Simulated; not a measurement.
# Run report: CH7BO2, nudged elastic band

The run: nudged elastic band of CH7BO2. Method and program: RKS revPBE-D4/6-31G*.

It belongs to a series of runs on one base structure; here: band between the two ends.

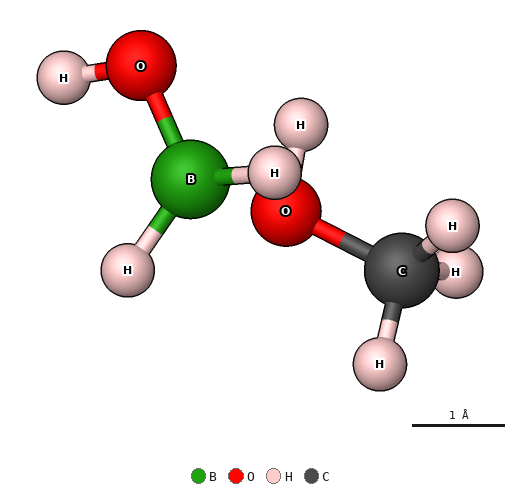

Figure 1. The input geometry (ball-and-stick view, seen at a tilt). Bond lengths as drawn: B–H 1.22 Å, B–O 1.41 Å, C–H 1.10 Å, C–O 1.45 Å and H–O 0.98 Å.

**Key numbers**

| quantity | value |
| --- | --- |
| outcome | converged |
| highest image above the start | 0.445 eV |
| highest image above the end | 0.433 eV |
| hardware | 1 thread of Arm Neoverse V1, 24 GiB of memory available, shared host |
| wall time | 4.4 min |
| peak memory | 0.12 GiB |

**Notes**

Whether the highest image is a saddle point, and of what order, was not checked.

**Input**
```yaml
crystal:
  periodic: [false, false, false]
  atoms:
    - { symbol: B, position_ang: [0.049296, -0.0771, 0.426983] }
    - { symbol: O, position_ang: [-0.810767, -0.968684, 1.102589] }
    - { symbol: H, position_ang: [-1.690574, -0.95915, 0.679684] }
    - { symbol: H, position_ang: [1.222014, -0.202807, 0.723836] }
    - { symbol: H, position_ang: [-0.256471, 0.35976, -0.665012] }
    - { symbol: O, position_ang: [-0.307626, 1.530954, 1.465982] }
    - { symbol: C, position_ang: [0.847362, 2.374422, 1.694113] }
    - { symbol: H, position_ang: [1.714165, 1.784983, 2.04148] }
    - { symbol: H, position_ang: [1.086348, 2.828401, 0.721751] }
    - { symbol: H, position_ang: [0.598251, 3.166908, 2.420954] }
    - { symbol: H, position_ang: [-0.512098, 1.045813, 2.29544] }
basis:
  gaussian: { orbitals: "6-31G*" }
hamiltonian:
  xc: revpbe
  dispersion: d4
neb:
  order_check: false
  images: 7
  f_tol: 0.05
  max_iterations: 60
  final_atoms:
    - { symbol: B, position_ang: [0.27731577, 0.45724102, 0.27422285] }
    - { symbol: O, position_ang: [-0.96661348, -0.477884, 1.81013333] }
    - { symbol: H, position_ang: [-1.45565069, -1.09922929, 1.23124471] }
    - { symbol: H, position_ang: [1.28954465, -0.14581863, 0.55801913] }
    - { symbol: H, position_ang: [-0.44846012, 0.09847851, -0.6306747] }
    - { symbol: O, position_ang: [0.10735647, 1.7752283, 0.6548766] }
    - { symbol: C, position_ang: [0.99865512, 2.36403588, 1.60724025] }
    - { symbol: H, position_ang: [1.86191255, 1.70654075, 1.82173608] }
    - { symbol: H, position_ang: [1.36260373, 3.32690167, 1.20421985] }
    - { symbol: H, position_ang: [0.45642057, 2.5625245, 2.55161012] }
    - { symbol: H, position_ang: [-1.54318457, 0.31548129, 1.82517177] }
  initial_path:
    images:
      - { positions_ang: [[0.049296, -0.0771, 0.426983], [-0.810767, -0.968684, 1.102589], [-1.690574, -0.95915, 0.679684], [1.222014, -0.202807, 0.723836], [-0.256471, 0.35976, -0.665012], [-0.307626, 1.530954, 1.465982], [0.847362, 2.374422, 1.694113], [1.714165, 1.784983, 2.04148], [1.086348, 2.828401, 0.721751], [0.598251, 3.166908, 2.420954], [-0.512098, 1.045813, 2.29544]] }
      - { positions_ang: [[0.07694102, -0.07883713, 0.33583729], [-0.66573749, -0.70712356, 1.26966689], [-1.57219096, -0.74187665, 0.98690025], [1.23916948, -0.20958783, 0.47330958], [-0.36906215, 0.25796136, -0.68678631], [-0.15871264, 1.53982466, 1.22224332], [0.77114246, 2.293348, 1.72099094], [1.43735843, 1.63746261, 2.15767841], [1.1900824, 2.77361573, 0.99396184], [0.37828968, 3.0564147, 2.34422813], [-0.38738022, 1.06229811, 2.08976964]] }
      - { positions_ang: [[0.10458604, -0.08057426, 0.24469159], [-0.52070798, -0.44556312, 1.43674479], [-1.45380793, -0.52460331, 1.29411651], [1.25632495, -0.21636867, 0.22278317], [-0.48165329, 0.15616271, -0.70856061], [-0.00979929, 1.54869532, 0.97850463], [0.69492291, 2.21227399, 1.74786888], [1.16055186, 1.48994222, 2.27387683], [1.29381681, 2.71883047, 1.26617268], [0.15832836, 2.9459214, 2.26750226], [-0.26266244, 1.07878323, 1.88409928]] }
      - { positions_ang: [[0.13223105, -0.08231138, 0.15354588], [-0.37567847, -0.18400267, 1.60382268], [-1.33542489, -0.30732996, 1.60133276], [1.27348043, -0.2231495, -0.02774325], [-0.59424444, 0.05436407, -0.73033492], [0.13911407, 1.55756598, 0.73476595], [0.61870337, 2.13119999, 1.77474683], [0.88374529, 1.34242183, 2.39007524], [1.39755121, 2.6640452, 1.53838351], [-0.06163296, 2.83542811, 2.19077639], [-0.13794466, 1.09526834, 1.67842892]] }
      - { positions_ang: [[0.15987607, -0.08404851, 0.06240018], [-0.23064896, 0.07755777, 1.77090058], [-1.21704186, -0.09005661, 1.90854902], [1.2906359, -0.22993034, -0.27826966], [-0.70683559, -0.04743457, -0.75210923], [0.28802743, 1.56643664, 0.49102726], [0.54248383, 2.05012599, 1.80162477], [0.60693873, 1.19490144, 2.50627366], [1.50128561, 2.60925993, 1.81059435], [-0.28159428, 2.72493481, 2.11405052], [-0.01322688, 1.11175345, 1.47275856]] }
      - { positions_ang: [[0.18923599, 0.05127387, 0.11535585], [-0.41464009, -0.06130267, 1.78070877], [-1.27669407, -0.34234978, 1.73922294], [1.29036309, -0.20890241, -0.06919747], [-0.64224172, -0.0109563, -0.72175059], [0.24285969, 1.61863456, 0.5319896], [0.65652665, 2.12860346, 1.75302864], [0.92068218, 1.32281127, 2.33513926], [1.46661514, 2.78867037, 1.65900073], [-0.09709057, 2.68433223, 2.22344042], [-0.3957163, 0.91268541, 1.56086186]] }
      - { positions_ang: [[0.21859592, 0.18659625, 0.16831151], [-0.59863122, -0.20016312, 1.79051695], [-1.33634627, -0.59464295, 1.56989687], [1.29009028, -0.18787448, 0.13987473], [-0.57764786, 0.02552197, -0.69139196], [0.19769195, 1.67083247, 0.57295193], [0.77056947, 2.20708093, 1.70443251], [1.23442564, 1.45072109, 2.16400487], [1.43194467, 2.9680808, 1.5074071], [0.08741314, 2.64372966, 2.33283032], [-0.77820573, 0.71361737, 1.64896516]] }
      - { positions_ang: [[0.24795584, 0.32191864, 0.22126718], [-0.78262235, -0.33902356, 1.80032514], [-1.39599848, -0.84693612, 1.40057079], [1.28981747, -0.16684656, 0.34894693], [-0.51305399, 0.06200024, -0.66103333], [0.15252421, 1.72303039, 0.61391427], [0.8846123, 2.2855584, 1.65583638], [1.5481691, 1.57863092, 1.99287048], [1.3972742, 3.14749124, 1.35581348], [0.27191685, 2.60312708, 2.44222022], [-1.16069515, 0.51454933, 1.73706846]] }
      - { positions_ang: [[0.27731577, 0.45724102, 0.27422285], [-0.96661348, -0.477884, 1.81013333], [-1.45565069, -1.09922929, 1.23124471], [1.28954465, -0.14581863, 0.55801913], [-0.44846012, 0.09847851, -0.6306747], [0.10735647, 1.7752283, 0.6548766], [0.99865512, 2.36403588, 1.60724025], [1.86191255, 1.70654075, 1.82173608], [1.36260373, 3.32690167, 1.20421985], [0.45642057, 2.5625245, 2.55161012], [-1.54318457, 0.31548129, 1.82517177]] }
```

Run as:
```bash
dft run input.yaml --threads 1 --pin off --max-ram 2048MiB --backend cpu --events-out ev --progress --plain --runs-dir out
```

**What the program printed**
```
Engine: dft, aarch64-unknown-linux-gnu
Functional definition: revPBE
  parameter kappa = 1.245
  parameter beta = 0.06672455060314922
  exchange = pbe_x(kappa = kappa, mu = beta*pi^2/3)
  correlation = pbe_c(beta = beta)
902 factors; their error is unknown
mean field evaluation 1: about -5912.7936 eV, gradient 6.0e1 eV
mean field evaluation 2: about -5898.3516 eV, gradient 1.1e2 eV
mean field evaluation 4: about -5919.6978 eV, gradient 5.4e0 eV
mean field evaluation 8: about -5919.7581 eV, gradient 1.7e-1 eV
mean field evaluation 16: about -5919.7043 eV, gradient 4.1e-5 eV
mean field -5919.70426598 eV, -217.5451192551 hartree, gradient 4.1e-5 eV, S^2 0.000000; 0 other end points of the search recorded, 0 dependent functions left out
the calculation of the forces begins
reference -5919.70429596 eV, -217.5451203568 hartree; 17, 17 occupied and 57, 57 virtual orbitals, 902 factors
902 factors; their error is unknown
mean field evaluation 32: about -5919.7022 eV, gradient 1.2e-4 eV
mean field -5919.70221098 eV, -217.5450437351 hartree, gradient 3.5e-5 eV, S^2 0.000000; 0 other end points of the search recorded, 0 dependent functions left out
[... from here on the field's lines of each further geometry are left out, up to the last ...]
NEB iter   1: max|band force component| = 9.037e0 eV/Å  barrier→ = 6.3787 eV  barrier← = 6.3674 eV  Δτ_max = 0.2000 Å  (235 SCF iters)
NEB iter   2: max|band force component| = 3.286e0 eV/Å  barrier→ = 3.1839 eV  barrier← = 3.1726 eV  Δτ_max = 0.2000 Å  (234 SCF iters)
NEB iter   3: max|band force component| = 2.281e0 eV/Å  barrier→ = 2.0613 eV  barrier← = 2.0500 eV  Δτ_max = 0.1970 Å  (213 SCF iters)
NEB iter   4: max|band force component| = 1.662e0 eV/Å  barrier→ = 1.3245 eV  barrier← = 1.3132 eV  Δτ_max = 0.2000 Å  (212 SCF iters)
NEB iter   5: max|band force component| = 9.053e-1 eV/Å  barrier→ = 0.7860 eV  barrier← = 0.7747 eV  Δτ_max = 0.1884 Å  (209 SCF iters)
NEB iter   6: max|band force component| = 2.061e0 eV/Å  barrier→ = 1.0102 eV  barrier← = 0.9989 eV  Δτ_max = 0.0902 Å  (205 SCF iters)
NEB iter   7: max|band force component| = 1.020e0 eV/Å  barrier→ = 0.6558 eV  barrier← = 0.6445 eV  Δτ_max = 0.1803 Å  (201 SCF iters)
NEB iter   8: max|band force component| = 1.180e0 eV/Å  barrier→ = 0.6274 eV  barrier← = 0.6161 eV  Δτ_max = 0.0904 Å  (205 SCF iters)
NEB iter   9: max|band force component| = 5.727e-1 eV/Å  barrier→ = 0.3973 eV  barrier← = 0.3860 eV  Δτ_max = 0.1799 Å  (205 SCF iters)
NEB iter  10: max|band force component| = 2.127e0 eV/Å  barrier→ = 0.3135 eV  barrier← = 0.3022 eV  Δτ_max = 0.0898 Å  (201 SCF iters)
NEB iter  11: max|band force component| = 6.167e-1 eV/Å  barrier→ = 0.2657 eV  barrier← = 0.2544 eV  CI = image 4  Δτ_max = 0.1809 Å  (203 SCF iters)
NEB iter  12: max|band force component| = 1.029e0 eV/Å  barrier→ = 0.4910 eV  barrier← = 0.4798 eV  CI = image 4  Δτ_max = 0.0905 Å  (205 SCF iters)
NEB iter  13: max|band force component| = 1.351e0 eV/Å  barrier→ = 0.5142 eV  barrier← = 0.5030 eV  CI = image 4  Δτ_max = 0.0449 Å  (196 SCF iters)
NEB iter  14: max|band force component| = 5.438e-1 eV/Å  barrier→ = 0.4514 eV  barrier← = 0.4401 eV  CI = image 4  Δτ_max = 0.0491 Å  (198 SCF iters)
NEB iter  15: max|band force component| = 1.336e-1 eV/Å  barrier→ = 0.4456 eV  barrier← = 0.4344 eV  CI = image 4  Δτ_max = 0.0118 Å  (199 SCF iters)
the calculation of the forces begins
reference -5919.69444993 eV, -217.5447585217 hartree; 17, 17 occupied and 57, 57 virtual orbitals, 902 factors
902 factors; their error is unknown
mean field evaluation 1024: about -5919.2231 eV, gradient 3.2e-2 eV
mean field -5919.22310336 eV, -217.5274368550 hartree, gradient 2.2e-5 eV, S^2 0.000000; 1 other end points of the search recorded, 0 dependent functions left out
the calculation of the forces begins
reference -5919.22313257 eV, -217.5274379283 hartree; 17, 17 occupied and 57, 57 virtual orbitals, 902 factors
NEB iter  16: max|band force component| = 4.097e-2 eV/Å  barrier→ = 0.4448 eV  barrier← = 0.4335 eV  CI = image 4  Δτ_max = 0.0000 Å  (374 SCF iters)
```

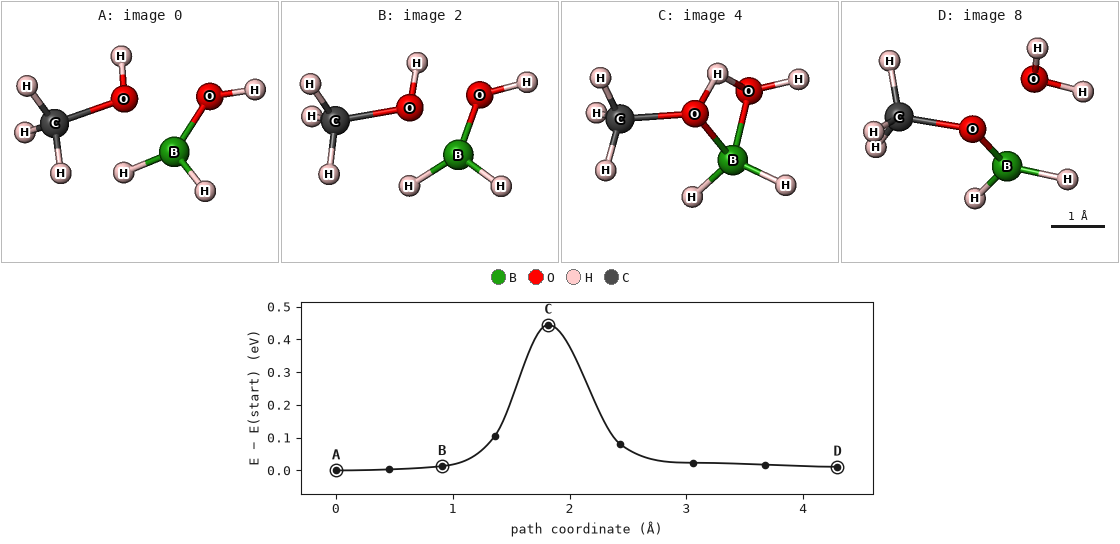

Figure 2. Images of the last band (counted from 0; ball-and-stick, seen at a tilt) above the energy along the path; the line is a cubic interpolation that uses the forces. The highest image is number 4, 0.445 eV above the start and 0.434 eV above the end (the climbing image); the end lies 0.011 eV above the start. The path is 4.29 Å long. The band converged in 16 iterations.

```
Total energy: -5919.76686178 eV, -217.5474196084 hartree
Atom 0 at     0.161509     0.217490     0.366991 Å, force    -0.002983     0.000628    -0.017823 eV/Å
Atom 1 at    -0.720134    -0.526166     1.478348 Å, force    -0.027615    -0.011162     0.006329 eV/Å
Atom 2 at    -1.555376    -0.827290     1.062668 Å, force     0.024283     0.010060     0.006327 eV/Å
Atom 3 at     1.333427    -0.044574     0.515967 Å, force    -0.004403    -0.002849     0.002131 eV/Å
Atom 4 at    -0.339127     0.111798    -0.731680 Å, force     0.002173     0.001502     0.002364 eV/Å
Atom 5 at    -0.226394     1.598373     1.022102 Å, force     0.038128    -0.016646     0.041968 eV/Å
Atom 6 at     0.822877     2.278683     1.745327 Å, force    -0.019536    -0.003982    -0.019519 eV/Å
Atom 7 at     1.324872     1.604026     2.462957 Å, force     0.004881    -0.000379    -0.003468 eV/Å
Atom 8 at     1.567785     2.650845     1.023950 Å, force    -0.002345     0.010930    -0.000501 eV/Å
Atom 9 at     0.371904     3.130075     2.280908 Å, force    -0.003901    -0.001457     0.002505 eV/Å
Atom 10 at    -0.801444     0.690239     1.680261 Å, force    -0.008682     0.013354    -0.020315 eV/Å
Dipole moment:    -0.228345     0.162837     0.292670 e Å
this run last wrote the band of iteration 16 to [file]
```

**The last band as extended XYZ (Å, eV, eV/Å)**
```
11
Properties=species:S:1:pos:R:3:forces:R:3 image=0 energy=-5920.21162
B     0.0493   -0.0771    0.4270    0.0085  -0.0033   0.0079
O    -0.8108   -0.9687    1.1026   -0.0027   0.0010  -0.0008
H    -1.6906   -0.9591    0.6797    0.0103   0.0030  -0.0015
H     1.2220   -0.2028    0.7238   -0.0130   0.0005  -0.0027
H    -0.2565    0.3598   -0.6650   -0.0027   0.0006  -0.0040
O    -0.3076    1.5310    1.4660    0.0066  -0.0051  -0.0021
C     0.8474    2.3744    1.6941    0.0017  -0.0014  -0.0044
H     1.7142    1.7850    2.0415   -0.0108   0.0073  -0.0036
H     1.0863    2.8284    0.7218   -0.0048  -0.0060   0.0128
H     0.5983    3.1669    2.4210    0.0078   0.0000  -0.0023
H    -0.5121    1.0458    2.2954   -0.0009   0.0034   0.0008
11
Properties=species:S:1:pos:R:3:forces:R:3 image=1 energy=-5920.20861
B     0.0497   -0.0562    0.3929    0.0012  -0.0029   0.0021
O    -0.7290   -0.9305    1.1891   -0.0024   0.0019  -0.0068
H    -1.6211   -1.0141    0.8023   -0.0036  -0.0013  -0.0018
H     1.2425   -0.1136    0.6138   -0.0010  -0.0031   0.0046
H    -0.3512    0.2767   -0.7044    0.0039   0.0012   0.0009
O    -0.3164    1.5932    1.3489    0.0085   0.0055   0.0087
C     0.8569    2.3554    1.7267   -0.0113  -0.0055  -0.0063
H     1.6237    1.7097    2.1884    0.0046   0.0034  -0.0021
H     1.2564    2.7801    0.7954   -0.0027   0.0024  -0.0023
H     0.5700    3.1712    2.4125    0.0021   0.0018   0.0007
H    -0.6417    1.1116    2.1423    0.0006  -0.0034   0.0026
11
Properties=species:S:1:pos:R:3:forces:R:3 image=2 energy=-5920.19856
B     0.0745   -0.0380    0.3824    0.0026  -0.0202  -0.0004
O    -0.6593   -0.8593    1.2847   -0.0014  -0.0058  -0.0251
H    -1.5463   -1.0284    0.9152   -0.0069  -0.0161  -0.0054
H     1.2759   -0.0543    0.5542   -0.0045  -0.0050   0.0137
H    -0.3768    0.1694   -0.7262    0.0067   0.0034   0.0026
O    -0.3076    1.6477    1.1978    0.0008   0.0187   0.0152
C     0.8460    2.3313    1.7526   -0.0192  -0.0080  -0.0104
H     1.4702    1.6428    2.3473    0.0118   0.0054  -0.0029
H     1.4263    2.6982    0.8954   -0.0011   0.0054  -0.0064
H     0.5094    3.1833    2.3675    0.0101   0.0083   0.0045
H    -0.7723    1.1909    1.9368    0.0010   0.0140   0.0147
11
Properties=species:S:1:pos:R:3:forces:R:3 image=3 energy=-5920.10541
B     0.1108    0.0547    0.3781   -0.0428  -0.1972   0.0142
O    -0.6564   -0.6896    1.3854    0.0638  -0.1904  -0.1293
H    -1.5381   -0.8974    1.0231    0.0068  -0.0847  -0.0563
H     1.3139   -0.0384    0.5133   -0.0238  -0.0041   0.0225
H    -0.3560    0.1199   -0.7401    0.0010  -0.0017  -0.0080
O    -0.2695    1.6199    1.0799   -0.0439   0.0234   0.0668
C     0.8215    2.2919    1.7668    0.0062   0.0309   0.0323
H     1.3427    1.6011    2.4501    0.0082  -0.0046  -0.0030
H     1.5231    2.6421    0.9972   -0.0491  -0.0150  -0.0267
H     0.4063    3.1509    2.3168    0.0299   0.0275   0.0370
H    -0.7585    1.0284    1.7371    0.0437   0.4160   0.0504
11
Properties=species:S:1:pos:R:3:forces:R:3 image=4 energy=-5919.76683
B     0.1615    0.2175    0.3670   -0.0030   0.0006  -0.0178
O    -0.7201   -0.5262    1.4783   -0.0276  -0.0112   0.0063
H    -1.5554   -0.8273    1.0627    0.0243   0.0101   0.0063
H     1.3334   -0.0446    0.5160   -0.0044  -0.0028   0.0021
H    -0.3391    0.1118   -0.7317    0.0022   0.0015   0.0024
O    -0.2264    1.5984    1.0221    0.0381  -0.0166   0.0420
C     0.8229    2.2787    1.7453   -0.0195  -0.0040  -0.0195
H     1.3249    1.6040    2.4630    0.0049  -0.0004  -0.0035
H     1.5678    2.6508    1.0239   -0.0023   0.0109  -0.0005
H     0.3719    3.1301    2.2809   -0.0039  -0.0015   0.0025
H    -0.8014    0.6902    1.6803   -0.0087   0.0134  -0.0203
11
Properties=species:S:1:pos:R:3:forces:R:3 image=5 energy=-5920.13200
B     0.2205    0.4118    0.3012    0.0258   0.0889  -0.0337
O    -0.7613   -0.5715    1.6182   -0.0462   0.0066   0.0740
H    -1.5322   -0.9093    1.1147   -0.0087  -0.0362  -0.0066
H     1.3400   -0.0216    0.4614    0.0061   0.0015  -0.0094
H    -0.4214    0.1103   -0.6846   -0.0176   0.0037   0.0152
O    -0.1110    1.6869    0.8456    0.0848   0.0513  -0.0932
C     0.8692    2.3226    1.6763    0.0171   0.0127  -0.0228
H     1.3310    1.6201    2.3978   -0.0097  -0.0009  -0.0171
H     1.6695    2.7548    1.0500    0.0631   0.0472   0.0336
H     0.3743    3.1370    2.2338   -0.0031   0.0006  -0.0180
H    -1.0388    0.3424    1.8935   -0.1116  -0.1754   0.0780
11
Properties=species:S:1:pos:R:3:forces:R:3 image=6 energy=-5920.18810
B     0.2278    0.5193    0.2456    0.0029   0.0039   0.0024
O    -0.8222   -0.5699    1.7559   -0.0027  -0.0040   0.0024
H    -1.3563   -1.1635    1.1877   -0.0019   0.0007   0.0002
H     1.2969   -0.0256    0.4155   -0.0013  -0.0008  -0.0012
H    -0.5216    0.1845   -0.6493    0.0013  -0.0014   0.0015
O    -0.0069    1.7959    0.7407   -0.0045   0.0000  -0.0078
C     0.9484    2.3628    1.6480    0.0106   0.0031   0.0090
H     1.3750    1.6019    2.3270   -0.0028   0.0001  -0.0044
H     1.7740    2.8400    1.0880   -0.0043   0.0000   0.0004
H     0.4369    3.1371    2.2462   -0.0016  -0.0037  -0.0016
H    -1.4122    0.2009    1.9024    0.0043   0.0020  -0.0010
11
Properties=species:S:1:pos:R:3:forces:R:3 image=7 energy=-5920.19401
B     0.2525    0.4871    0.2579    0.0012   0.0009   0.0010
O    -0.9003   -0.5433    1.7791   -0.0031   0.0012   0.0005
H    -1.4398   -1.1176    1.1966   -0.0013   0.0005   0.0005
H     1.2926   -0.0918    0.4842    0.0004  -0.0028   0.0020
H    -0.4855    0.1467   -0.6438    0.0016  -0.0017  -0.0001
O     0.0487    1.7824    0.7059    0.0002  -0.0004  -0.0030
C     0.9782    2.3649    1.6276    0.0027   0.0016   0.0011
H     1.6448    1.6062    2.0759    0.0049  -0.0002  -0.0051
H     1.5928    3.1196    1.1035   -0.0041   0.0056   0.0004
H     0.4140    2.8732    2.4303   -0.0013  -0.0060   0.0031
H    -1.4582    0.2562    1.8905   -0.0012   0.0013  -0.0006
11
Properties=species:S:1:pos:R:3:forces:R:3 image=8 energy=-5920.20034
B     0.2773    0.4572    0.2742    0.0073  -0.0233  -0.0099
O    -0.9666   -0.4779    1.8101   -0.0083   0.0005  -0.0181
H    -1.4557   -1.0992    1.2312    0.0066  -0.0046   0.0065
H     1.2895   -0.1458    0.5580    0.0038  -0.0021   0.0029
H    -0.4485    0.0985   -0.6307   -0.0010  -0.0030   0.0065
O     0.1074    1.7752    0.6549   -0.0141   0.0263  -0.0041
C     0.9987    2.3640    1.6072    0.0192   0.0068   0.0201
H     1.8619    1.7065    1.8217   -0.0203   0.0164  -0.0063
H     1.3626    3.3269    1.2042   -0.0112  -0.0227   0.0142
H     0.4564    2.5625    2.5516    0.0169  -0.0037  -0.0189
H    -1.5432    0.3155    1.8252    0.0011   0.0093   0.0070
```
